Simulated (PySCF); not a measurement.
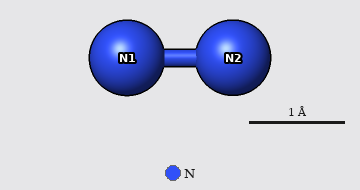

Figure 1. The starting structure (ball-and-stick view, seen on its broad side; atoms are numbered from 1 in the order of the input).

## Run report: N2 (charge +1), geometry relaxation

System: N2, charge +1, multiplicity 2.
Method: PBE0/def2-TZVP, UKS (PySCF 2.14.0).

The atoms were displaced at random from an optimised geometry. The geometry is that of the parent species in another charge or spin state. Figures and captions count atoms from 1; the log counts them from 0 in places.

### The input (input.py)
```python
import numpy
from pyscf import gto, dft, symm
from pyscf.hessian import thermo
from pyscf.geomopt.geometric_solver import kernel as optimise

system = gto.M(
    atom='''
N        0.472158      -0.176377       0.223476
N       -0.500556       0.154845      -0.214538
''',
    basis='def2-tzvp',
    max_memory=1860,
    charge=1,
    spin=1,
    verbose=3,
)

mf = dft.UKS(system)
mf.xc = 'pbe0'
mf.conv_tol = 1e-10
mf.grids.level = 4
mf = mf.newton()
converged, mol_eq = optimise(mf, maxsteps=80)
print('converged:', converged)
print(mol_eq.tostring())

mf.reset(mol_eq)
system = mol_eq
mf.kernel()
e_tot = mf.e_tot
print('E = %.10f Eh' % e_tot)
hess = mf.Hessian().kernel()
modes = thermo.harmonic_analysis(system, hess)
print('frequencies (1/cm)', numpy.round(modes['freq_wavenumber'], 1))
symm.geom.TOLERANCE = 1e-3  # for the symmetry number
th = thermo.thermo(mf, modes['freq_au'], 298.15, 101325)
thermo.dump_thermo(system, th)
```

Machine: 1 thread of Arm Neoverse V2, 112 GiB of memory available, shared host.

Launched with:
```bash
OMP_NUM_THREADS=1 python input.py
```

### Output
```
[file] SyntaxWarning: invalid escape sequence '\W'
  S = {(paw_set(r)[0], bool(re.search(r"spin_orbit\W+true|paw_fr", str((r.get("files") or {}).get("input") or "")) or re.search("(?i)spin.orbit\W+(value\W+)?(true|yes)|value\W+spin-orbit", json.dumps(r.get("inputs"), default=str)))) for r in records}

#|     Arguments passed to driver run_optimizer():      |#
customengine              <pyscf.geomopt.geometric_solver.PySCFEngine object>
maxiter                   80
----------------------------------------------------------
Custom engine selected.
Bonds will be generated from interatomic distances less than 1.20 times sum of covalent radii
6 internal coordinates being used (instead of 6 Cartesians)
Internal coordinate system (atoms numbered from 1):
Distance 1-2
Translation-X 1-2
Translation-Y 1-2
Translation-Z 1-2
Rotation-A 1-2
Rotation-B 1-2
Rotation-C 1-2
<class 'geometric.internal.Distance'> : 1
<class 'geometric.internal.TranslationX'> : 1
<class 'geometric.internal.TranslationY'> : 1
<class 'geometric.internal.TranslationZ'> : 1
<class 'geometric.internal.RotationA'> : 1
<class 'geometric.internal.RotationB'> : 1
<class 'geometric.internal.RotationC'> : 1
> ===== Optimization Info: ====
> Job type: Energy minimization
> Maximum number of optimization cycles: 80
> Initial / maximum trust radius (Angstrom): 0.100 / 0.300
> Convergence Criteria:
> Will converge when all 5 criteria are reached:
>  |Delta-E| < 1.00e-06
>  RMS-Grad  < 3.00e-04
>  Max-Grad  < 4.50e-04
>  RMS-Disp  < 1.20e-03
>  Max-Disp  < 1.80e-03
> === End Optimization Info ===

Geometry optimization cycle 1
Cartesian coordinates (Angstrom)
 Atom        New coordinates             dX        dY        dZ
   N   0.472158  -0.176377   0.223476    0.000000  0.000000  0.000000
   N  -0.500556   0.154845  -0.214538    0.000000  0.000000  0.000000

WARN: Mole.unit (angstrom) is changed to Bohr

WARN: HOMO -0.389586885796675 >= LUMO -0.389586885796682

converged SCF energy = -108.867520984756  <S^2> = 0.75485132  2S+1 = 2.0048455
--------------- SecondOrderUKS_Scanner gradients ---------------
         x                y                z
0 N     0.0346674807    -0.0118041096     0.0156113943
1 N    -0.0346674807     0.0118041096    -0.0156113943
----------------------------------------------
cycle 1: E = -108.867520985  dE = -108.868  norm(grad) = 0.0563007
Step    0 : Gradient = 3.981e-02/3.981e-02 (rms/max) Energy = -108.8675209848
Hessian Eigenvalues: 5.00000e-02 5.00000e-02 5.00000e-02 ... 5.00000e-02 5.00000e-02 1.60612e+00

Geometry optimization cycle 2
Cartesian coordinates (Angstrom)
 Atom        New coordinates             dX        dY        dZ
   N   0.466448  -0.174447   0.220891   -0.005710  0.001930 -0.002585
   N  -0.494846   0.152915  -0.211953    0.005710 -0.001930  0.002585
converged SCF energy = -108.868084391663  <S^2> = 0.75466667  2S+1 = 2.0046612
--------------- SecondOrderUKS_Scanner gradients ---------------
         x                y                z
0 N     0.0044304935    -0.0015081553     0.0019954958
1 N    -0.0044304935     0.0015081553    -0.0019954958
----------------------------------------------
cycle 2: E = -108.868084392  dE = -0.000563407  norm(grad) = 0.00719525
Step    1 : Displace = 6.558e-03/6.558e-03 (rms/max) Trust = 1.000e-01 (=) Grad = 5.088e-03/5.088e-03 (rms/max) E (change) = -108.8680843917 (-5.634e-04) Quality = 1.142
Hessian Eigenvalues: 5.00000e-02 5.00000e-02 5.00000e-02 ... 5.00000e-02 5.00000e-02 1.40086e+00

Geometry optimization cycle 3
Cartesian coordinates (Angstrom)
 Atom        New coordinates             dX        dY        dZ
   N   0.465612  -0.174179   0.220500   -0.000836  0.000268 -0.000391
   N  -0.494010   0.152647  -0.211562    0.000836 -0.000268  0.000391
converged SCF energy = -108.868093135421  <S^2> = 0.7546403  2S+1 = 2.0046349
--------------- SecondOrderUKS_Scanner gradients ---------------
         x                y                z
0 N    -0.0002500727     0.0000857912    -0.0001120226
1 N     0.0002500727    -0.0000857912     0.0001120226
----------------------------------------------
cycle 3: E = -108.868093135  dE = -8.74376e-06  norm(grad) = 0.000406068
Step    2 : Displace = 9.610e-04/9.610e-04 (rms/max) Trust = 1.414e-01 (+) Grad = 2.871e-04/2.871e-04 (rms/max) E (change) = -108.8680931354 (-8.744e-06) Quality = 0.946
Hessian Eigenvalues: 4.99996e-02 5.00000e-02 5.00000e-02 ... 5.00000e-02 5.00000e-02 1.47993e+00

Geometry optimization cycle 4
Cartesian coordinates (Angstrom)
 Atom        New coordinates             dX        dY        dZ
   N   0.465657  -0.174208   0.220508    0.000045 -0.000029  0.000008
   N  -0.494055   0.152676  -0.211570   -0.000045  0.000029 -0.000008
converged SCF energy = -108.868093162932  <S^2> = 0.7546417  2S+1 = 2.0046363
--------------- SecondOrderUKS_Scanner gradients ---------------
         x                y                z
0 N     0.0000017464    -0.0000002325     0.0000011203
1 N    -0.0000017464     0.0000002325    -0.0000011203
----------------------------------------------
cycle 4: E = -108.868093163  dE = -2.75112e-08  norm(grad) = 2.95267e-06
```

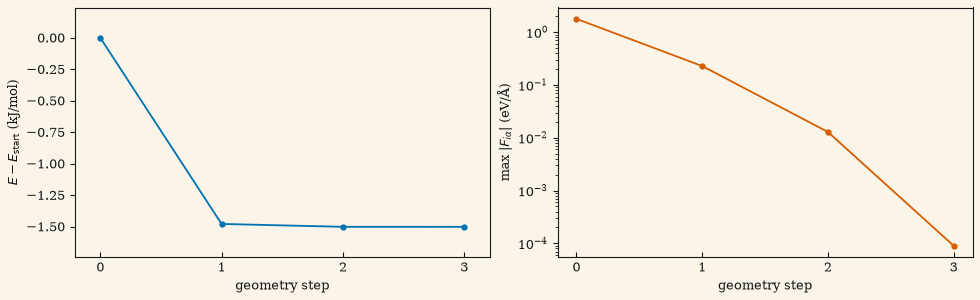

Figure 2. Progress of the relaxation, step by step (steps are counted from 0). The largest moves after the best rigid fit, 0.007 Å, are those of N1 and N2. Among the contacts that change: N1–N2 1.117 → 1.102 Å. The energy falls by 1.50 kJ/mol in 3 geometry steps. Largest force component: 1.8 eV/Å at the start, under 0.0001 eV/Å at the end. (Atoms are counted from 1 in the order of the input.)

```
Step    3 : Displace = 5.133e-05/5.133e-05 (rms/max) Trust = 2.000e-01 (+) Grad = 2.088e-06/2.088e-06 (rms/max) E (change) = -108.8680931629 (-2.751e-08) Quality = 0.987
Hessian Eigenvalues: 4.99996e-02 5.00000e-02 5.00000e-02 ... 5.00000e-02 5.00000e-02 1.47993e+00
Converged! =D

converged: True
N           0.46565743       -0.17420763        0.22050782
N          -0.49405543        0.15267563       -0.21156982

WARN: HOMO -0.393287621204529 >= LUMO -0.393287621204529

converged SCF energy = -108.868093162935  <S^2> = 0.75464173  2S+1 = 2.0046364
E = -108.8680931629 Eh
frequencies (1/cm) [2370.4]
temperature 298.1500 [K]
pressure 101325.00 [Pa]
Rotational constants [GHz] inf 59.41163 59.41163
Symmetry number 2
Zero-point energy (ZPE) 0.00540 [Eh]   14178.185 [J/mol]
                           tot       elec      trans        rot        vib
Entropy [J/mol/K]       197.287      5.763    150.310     41.212      0.001
Cv [J/mol/K]             20.798      0.000     12.472      8.314      0.012
Cp [J/mol/K]             29.112      0.000     20.786      8.314      0.012
Internal energy [J/mol]                      3718.434   2478.956  14178.491
Internal energy [Eh]   -108.86033  -108.86809
Enthalpy [J/mol]                             6197.391   2478.956  14178.491
Enthalpy [Eh]          -108.85939
Gibbs free energy [J/mol]                  -38617.619  -9808.415  14178.158
Gibbs free energy [Eh] -108.88179
```

### Trajectory as extended XYZ (Å, eV, eV/Å), 4 frames, from step=0 to step=3
```
2
Properties=species:S:1:pos:R:3:forces:R:3 step=0 energy=-2962.43616
N     0.4722   -0.1764    0.2235   -1.7827   0.6070  -0.8028
N    -0.5006    0.1548   -0.2145    1.7827  -0.6070   0.8028
2
Properties=species:S:1:pos:R:3:forces:R:3 step=1 energy=-2962.45149
N     0.4664   -0.1744    0.2209   -0.2278   0.0776  -0.1026
N    -0.4948    0.1529   -0.2120    0.2278  -0.0776   0.1026
2
Properties=species:S:1:pos:R:3:forces:R:3 step=2 energy=-2962.45173
N     0.4656   -0.1742    0.2205    0.0129  -0.0044   0.0058
N    -0.4940    0.1526   -0.2116   -0.0129   0.0044  -0.0058
2
Properties=species:S:1:pos:R:3:forces:R:3 step=3 energy=-2962.45173
N     0.4657   -0.1742    0.2205   -0.0001   0.0000  -0.0001
N    -0.4941    0.1527   -0.2116    0.0001   0.0000   0.0001
```

### Results in brief

- outcome: converged
- total energy: −108.868093 hartree
- basis functions: 62
- ⟨S²⟩: 0.755
- zero-point energy: 0.005400 hartree
- wavenumbers, lowest and highest: 2370 cm⁻¹
- wall time: 51 s
- peak memory: 0.9 GiB

Further notes kept with the run: dipole of an ion depends on the origin.
